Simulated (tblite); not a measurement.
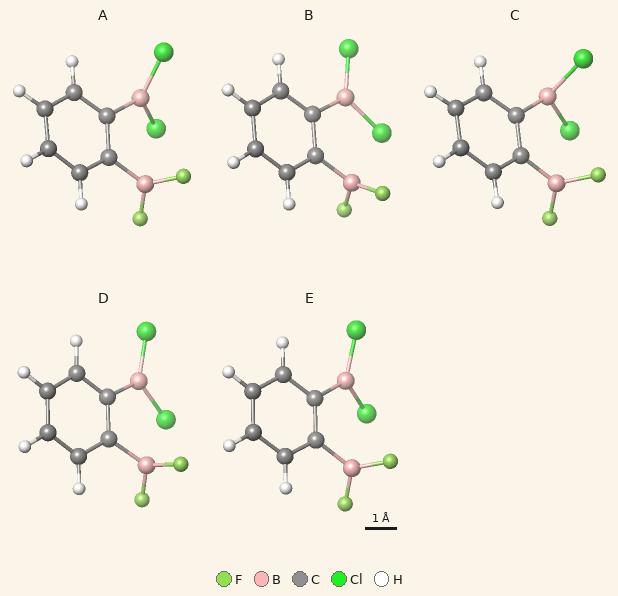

5 geometries from one relaxation of C₆H₄B₂Cl₂F₂, in shuffled order. The picture is a ball-and-stick view, seen at a tilt.

All numbers below come from GFN2-xTB geometry optimisation, gas phase (tblite). 

> Put them in the order of the run, from the start to the converged end.

C, A, E, D, B. They are steps 0, 20, 33, 54, 99, at +1.329 eV, +0.177 eV, +0.107 eV, +0.044 eV relative to the last. The largest move after the best rigid fit is that of a Cl atom, 1.52 Å. Largest moves by element: Cl 1.52 Å, F 0.75 Å, H 0.26 Å, B 0.19 Å, C 0.17 Å. Near-neighbour distances that change, for instance: B–Cl 2.892 → 2.263 Å, B–Cl 1.853 → 1.701 Å, B–Cl 1.855 → 1.747 Å, B–F 1.439 → 1.336 Å. Among the angles between lasting bonds that change: C–B–Cl 115.5° → 125.9°, Cl–B–Cl 114.9° → 119.6°, C–C–H 124.7° → 120.1°. After 99 geometry steps the energy has fallen by 1.329 eV. The run took 1.9 s on 1 thread of Arm Neoverse N1, with other jobs on the host.
